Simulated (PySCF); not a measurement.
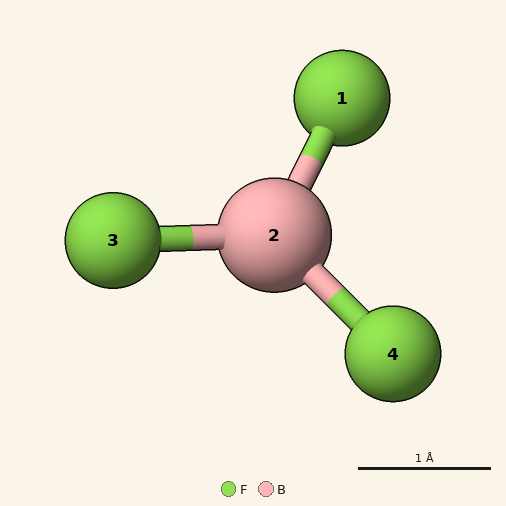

Numbered structure. Geometry: a frame of a GFN2-xTB molecular-dynamics simulation, not a minimum.

### What is the geometry at B2?

B2 has 3 neighbours (F1 at 1.34, F3 at 1.29, F4 at 1.33 Å); the arrangement is trigonal planar.

Time and hardware: the PBE0/pcSseg-1 NMR shielding run behind this (4 atoms in its input) took 5.5 s (wall time) on one thread (processor not recorded).
